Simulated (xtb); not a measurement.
# C2H5BO (SMILES BC1CO1) at GFN1-xTB

Aim: a geometry optimisation of C2H5BO. 

The results are computed with xtb 6.7.1 later snapshot.

3 further runs of the same task are left out: 3 set aside as unsound or not needed.

**1. The molecule**

C2H5BO has 9 atoms, charge 0, and is taken as a singlet. SMILES: `BC1CO1`. All atoms were displaced at random from a relaxed shape. The run starts from this shape.

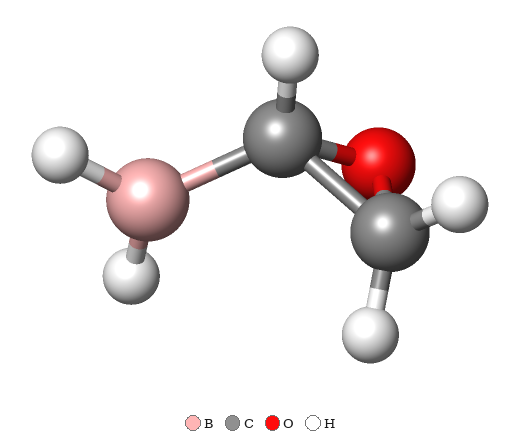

Viewed from a chosen angle; boron pink, carbon grey, oxygen red, hydrogen white.

**2. A geometry optimisation at GFN1-xTB**

xtb.inp reads:

```
$chrg 0
$spin 0
$end
```

coord reads:

```
$coord
     -1.255382859111      1.890122967112     -1.276453305401  b
      1.079147000729      0.229431648791     -0.505293868464  c
      0.493615361013     -1.942071538278      1.406957791568  c
      1.293914374793     -2.131667760362     -1.072514062031  o
     -2.943097261015      0.996490380038     -2.331562989825  h
     -1.122270550893      4.096378217613     -1.109666077641  h
      2.768826717802      1.202583911189      0.182925488864  h
     -1.488064836837     -2.388141389996      1.835018553318  h
      1.778780303849     -2.385533567944      2.853921085194  h
$end
```

Run with:

```sh
$ xtb coord --gfn1 --input xtb.inp -o tight | tee coord.out
```

Log:

```text
* xtb version 6.7.1
   ID    Z sym.   atoms
    1    5 b      1
    2    6 c      2, 3
    3    8 o      4
    4    1 h      5-9

           -------------------------------------------------
          |                Calculation Setup                |
           -------------------------------------------------

          program call               : xtb coord --gfn1 --input xtb.inp -o tight
          coordinate file            : coord
          omp threads                :                     1

########################################################################
[WARNING] Please study the warnings concerning your input carefully
-1- prog_main_parseArguments: The use of '--gfn1' is discouraged, please use '--gfn 1' next time
########################################################################

           -------------------------------------------------
          |                 G F N 1 - x T B                 |
           -------------------------------------------------

      * Hamiltonian:
        H0-scaling (s, p, d)           1.850000    2.250000    2.000000
        zeta-weighting                 0.000000
      * Dispersion:
        s8                             2.400000
        a1                             0.630000
        a2                             5.000000
        s9                             0.000000
      * Repulsion:
        kExp                           1.500000
        rExp                           1.000000
      * Coulomb:
        alpha                          2.000000
        third order                    atomic
        anisotropic                    false
      * Halogen bond correction:
        rad-scale                      1.300000
        damping                        0.440000

          ...................................................
          :                      SETUP                      :
          :.................................................:
          :  # basis functions                  26          :
          :  # atomic orbitals                  26          :
          :  # shells                           18          :
          :  # electrons                        22          :
          :  # halogen bonds                     0          :
          :  max. iterations                   250          :
          :  Hamiltonian                  GFN1-xTB          :
          :  restarted?                      false          :
          :  GBSA solvation                  false          :
          :  PC potential                    false          :
          :  electronic temp.          300.0000000     K    :
          :  accuracy                    1.0000000          :
          :  -> integral cutoff          0.2500000E+02      :
          :  -> integral neglect         0.1000000E-07      :
          :  -> SCF convergence          0.1000000E-05 Eh   :
          :  -> wf. convergence          0.2000000E-04 e    :
          :  Broyden damping             0.4000000          :
          :  net charge                          0          :
          :  unpaired electrons                  0          :
          ...................................................

 iter      E             dE          RMSdq      gap      omega  full diag
   1    -13.0336381 -0.130336E+02  0.809E+00    4.03       0.0  T
   2    -13.0672997 -0.336616E-01  0.481E+00    4.19       1.0  T
   3    -13.0687806 -0.148094E-02  0.870E-01    3.79       1.0  T
[... 5 lines of this table left out ...]
   9    -13.0695197 -0.778222E-11  0.166E-05    3.96    2013.6  T

   *** convergence criteria satisfied after 9 iterations ***

         #    Occupation            Energy/Eh            Energy/eV
      -------------------------------------------------------------
         1        2.0000           -0.8144796             -22.1631
       ...           ...                  ...                  ...
         5        2.0000           -0.5883352             -16.0094
         6        2.0000           -0.5808578             -15.8059
         7        2.0000           -0.5421662             -14.7531
[... 8 lines of this table left out ...]
        16                         -0.0821561              -2.2356
       ...                                ...                  ...
        26                          0.5511401              14.9973
      -------------------------------------------------------------
                  HL-Gap            0.1456198 Eh            3.9625 eV
             Fermi-level           -0.3672400 Eh           -9.9931 eV

 SCC (total)                   0 d,  0 h,  0 min,  0.004 sec
 SCC setup                      ...        0 min,  0.000 sec (  1.482%)
 Dispersion                     ...        0 min,  0.000 sec (  0.720%)
 classical contributions        ...        0 min,  0.000 sec (  0.156%)
 integral evaluation            ...        0 min,  0.001 sec ( 22.801%)
 iterations                     ...        0 min,  0.001 sec ( 32.566%)
 molecular gradient             ...        0 min,  0.001 sec ( 40.549%)
 printout                       ...        0 min,  0.000 sec (  1.490%)

[... 3 lines left out ...]
         :: total energy             -12.932243392613 Eh    ::
[... 31 lines left out ...]
          :   energy convergence         0.1000000E-05 Eh   :
          :   grad. convergence          0.8000000E-03 Eh/α :
[... 26 lines left out ...]
 * total energy  :   -12.9322434 Eh     change       -0.5684342E-13 Eh
[... 18 lines left out ...]
 * total energy  :   -12.9473717 Eh     change       -0.1512835E-01 Eh
[... 18 lines left out ...]
 * total energy  :   -12.9503747 Eh     change       -0.3002960E-02 Eh
[... 17 lines left out ...]
 * total energy  :   -12.9516659 Eh     change       -0.1291207E-02 Eh
[... 17 lines left out ...]
 * total energy  :   -12.9517580 Eh     change       -0.9209657E-04 Eh
[... 17 lines left out ...]
 * total energy  :   -12.9517795 Eh     change       -0.2149556E-04 Eh
[... 16 lines left out ...]
 * total energy  :   -12.9517838 Eh     change       -0.4262416E-05 Eh
[... 16 lines left out ...]
 * total energy  :   -12.9517848 Eh     change       -0.1080600E-05 Eh
[... 15 lines left out ...]
 * total energy  :   -12.9517851 Eh     change       -0.2229559E-06 Eh
[... 4 lines left out ...]
   *** GEOMETRY OPTIMIZATION CONVERGED AFTER 9 ITERATIONS ***
[... 2 lines left out ...]
 total energy gain   :        -0.0195417 Eh      -12.2626 kcal/mol
[... 15 lines left out ...]
 final structure:
[... 35 lines left out ...]
          |                Final Singlepoint                |
[... 19 lines left out ...]
          :  -> SCF convergence          0.1000000E-05 Eh   :
          :  -> wf. convergence          0.2000000E-04 e    :
[... 10 lines left out ...]
   *** convergence criteria satisfied after 3 iterations ***

         #    Occupation            Energy/Eh            Energy/eV
      -------------------------------------------------------------
         1        2.0000           -0.7971135             -21.6906
       ...           ...                  ...                  ...
         5        2.0000           -0.5844804             -15.9045
         6        2.0000           -0.5695019             -15.4969
         7        2.0000           -0.5433621             -14.7856
[... 8 lines of this table left out ...]
        16                         -0.0853777              -2.3232
       ...                                ...                  ...
        26                          0.4723875              12.8543
      -------------------------------------------------------------
                  HL-Gap            0.1555281 Eh            4.2321 eV
             Fermi-level           -0.3734511 Eh          -10.1621 eV

 SCC (total)                   0 d,  0 h,  0 min,  0.003 sec
 SCC setup                      ...        0 min,  0.000 sec (  1.236%)
 Dispersion                     ...        0 min,  0.000 sec (  0.468%)
 classical contributions        ...        0 min,  0.000 sec (  0.151%)
 integral evaluation            ...        0 min,  0.001 sec ( 29.674%)
 iterations                     ...        0 min,  0.000 sec ( 10.475%)
 molecular gradient             ...        0 min,  0.001 sec ( 54.612%)
 printout                       ...        0 min,  0.000 sec (  2.332%)

         :::::::::::::::::::::::::::::::::::::::::::::::::::::
         ::                     SUMMARY                     ::
         :::::::::::::::::::::::::::::::::::::::::::::::::::::
         :: total energy             -12.951785066382 Eh    ::
         :: gradient norm              0.000153529790 Eh/a0 ::
         :: HOMO-LUMO gap              4.232134678174 eV    ::
         ::.................................................::
         :: SCC energy               -13.077624488250 Eh    ::
         :: -> electrostatic           0.041746598614 Eh    ::
         :: repulsion energy           0.127869732255 Eh    ::
         :: dispersion energy         -0.002030310387 Eh    ::
         :: halogen bond corr.         0.000000000000 Eh    ::
         :: add. restraining           0.000000000000 Eh    ::
         :: total charge               0.000000000000 e     ::
         :::::::::::::::::::::::::::::::::::::::::::::::::::::

           -------------------------------------------------
          |                Property Printout                |
           -------------------------------------------------

    * Orbital Energies and Occupations

         #    Occupation            Energy/Eh            Energy/eV
      -------------------------------------------------------------
         1        2.0000           -0.7971135             -21.6906
         2        2.0000           -0.6644740             -18.0813
         3        2.0000           -0.6530143             -17.7694
[... 18 lines of this table left out ...]
        22                          0.2482496               6.7552
       ...                                ...                  ...
        26                          0.4723875              12.8543
      -------------------------------------------------------------
                  HL-Gap            0.1555281 Eh            4.2321 eV
             Fermi-level           -0.3734511 Eh          -10.1621 eV

  Mulliken/CM5 charges         n(s)   n(p)   n(d)
     1      0.19628 -0.09016   1.038  1.765  0.000
     2      0.11762  0.14826   1.031  2.851  0.000
     3      0.19699  0.12627   0.982  2.821  0.000
[... 5 lines of this table left out ...]
     9      0.02991  0.09091   0.970  0.000  0.000

Wiberg/Mayer (AO) data.
largest (>0.10) Wiberg bond orders for each atom

 ---------------------------------------------------------------------------
     #   Z sym  total        # sym  WBO       # sym  WBO       # sym  WBO
 ---------------------------------------------------------------------------
     1   5      3.148 --     2      1.073     5      0.973     6      0.972
     2   6      3.843 --     1      1.073     7      0.967     3      0.900
                             4      0.889
     3   6      3.896 --     8      0.976     9      0.973     4      0.966
                             2      0.900
     4   8      1.966 --     3      0.966     2      0.889
     5   1      0.999 --     1      0.973
     6   1      0.998 --     1      0.972
     7   1      1.012 --     2      0.967
     8   1      1.016 --     3      0.976
     9   1      1.015 --     3      0.973
 ---------------------------------------------------------------------------

Topologies differ in total number of bonds
Writing topology from bond orders to xtbtopo.mol

 dipole moment from electron density (au)
     X       Y       Z
  -0.0771   0.4390   0.9597  total (Debye):    2.690

           -------------------------------------------------
          |                Geometry Summary                 |
           -------------------------------------------------

      molecular mass/u    :       55.8716085
   center of mass at/Å    :        0.2298882      -0.3128117      -0.1667121
  moments of inertia/u·Å² :        0.2625649E+02   0.7242973E+02   0.7871006E+02
rotational constants/cm⁻¹ :        0.6420368E+00   0.2327447E+00   0.2141738E+00

 * 9 selected distances

     #   Z          #   Z                                           value/Å
     1   5          2   6                                         1.5401823 (max)
     2   6          3   6                                         1.4859415
     2   6          4   8                                         1.4181925
     3   6          4   8                                         1.3798503
     1   5          5   1                                         1.1820868
     1   5          6   1                                         1.1847198
     2   6          7   1                                         1.0927443
     3   6          8   1                                         1.0888494
     3   6          9   1                                         1.0886686 (min)

 * 5 distinct bonds (by element types)

   Z      Z             #   av. dist./Å        max./Å        min./Å
   1 H    5 B           2     1.1834033     1.1847198     1.1820868
   1 H    6 C           3     1.0900874     1.0927443     1.0886686
   5 B    6 C           1     1.5401823     1.5401823     1.5401823
   6 C    6 C           1     1.4859415     1.4859415     1.4859415
   6 C    8 O           2     1.3990214     1.4181925     1.3798503

optimized geometry written to: xtbopt.coord

           -------------------------------------------------
          | TOTAL ENERGY              -12.951785066382 Eh   |
          | GRADIENT NORM               0.000153529790 Eh/α |
          | HOMO-LUMO GAP               4.232134678174 eV   |
           -------------------------------------------------

------------------------------------------------------------------------
------------------------------------------------------------------------
 total:
 * wall-time:     0 d,  0 h,  0 min,  0.037 sec
 *  cpu-time:     0 d,  0 h,  0 min,  0.037 sec
 * ratio c/w:     1.000 speedup
 SCF:
 * wall-time:     0 d,  0 h,  0 min,  0.004 sec
 *  cpu-time:     0 d,  0 h,  0 min,  0.004 sec
 * ratio c/w:     1.000 speedup
 ANC optimizer:
 * wall-time:     0 d,  0 h,  0 min,  0.029 sec
 *  cpu-time:     0 d,  0 h,  0 min,  0.029 sec
 * ratio c/w:     1.000 speedup
```

Standard error:

```text
normal termination of xtb
```

Run time: 0.046 s. Hardware: 1 thread of Arm Neoverse V2, shared host.

Step by step:

| step | energy from the first frame kept (eV) |
| --- | --- |
| 0 | 0.0000 |
| 1 | -0.4117 |
| 2 | -0.4934 |
| 3 | -0.5285 |
| 4 | -0.5310 |
| 5 | -0.5316 |
| 6 | -0.5317 |
| 7 | -0.5317 |
| 8 | -0.5318 |

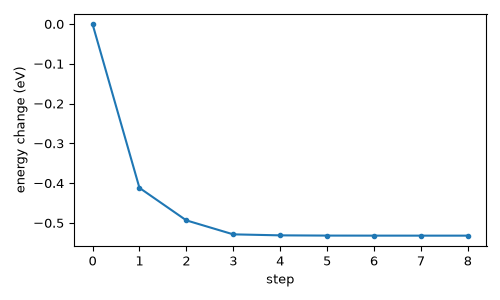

Energy along the run.

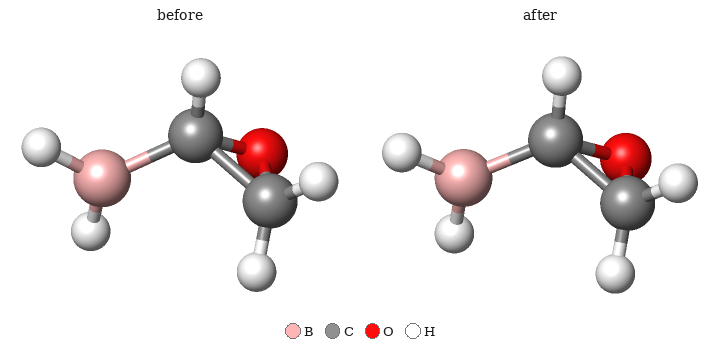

Before and after, at one scale.

After the run. Bond lengths: B1–C2 1.540 Å, C2–C3 1.486 Å, C2–O4 1.418 Å, C3–O4 1.380 Å, B1–H5 1.182 Å, B1–H6 1.185 Å, C2–H7 1.093 Å, C3–H8 1.089 Å, C3–H9 1.089 Å. Some angles: B1–C2–C3 118.0°, B1–C2–O4 119.0°, C3–C2–O4 56.7°, C2–C3–O4 59.2°, C2–O4–C3 64.1°, B1–C2–H7 119.9°, C3–C2–H7 114.6°, O4–C2–H7 113.1°, C2–B1–H5 120.5°, C2–B1–H6 119.6°.

**3. What came out**

Level: GFN1-xTB.

| quantity | value |
| --- | --- |
| total energy at the end | -12.95179 Eh |
| dipole moment | 2.69 D |
| HOMO energy | -12.28 eV |
| LUMO energy | -8.05 eV |
| HOMO–LUMO gap | 4.23 eV |
| dispersion energy | -5.33 kJ/mol |

In words: At the final geometry: Bond lengths: B1–C2 1.540 Å, C2–C3 1.486 Å, C2–O4 1.418 Å, C3–O4 1.380 Å, B1–H5 1.182 Å, B1–H6 1.185 Å, C2–H7 1.093 Å, C3–H8 1.089 Å, C3–H9 1.089 Å. Some angles: B1–C2–C3 118.0°, B1–C2–O4 119.0°, C3–C2–O4 56.7°, C2–C3–O4 59.2°, C2–O4–C3 64.1°, B1–C2–H7 119.9°, C3–C2–H7 114.6°, O4–C2–H7 113.1°, C2–B1–H5 120.5°, C2–B1–H6 119.6°. The optimisation took 9 steps and changed the energy by -0.532 eV.
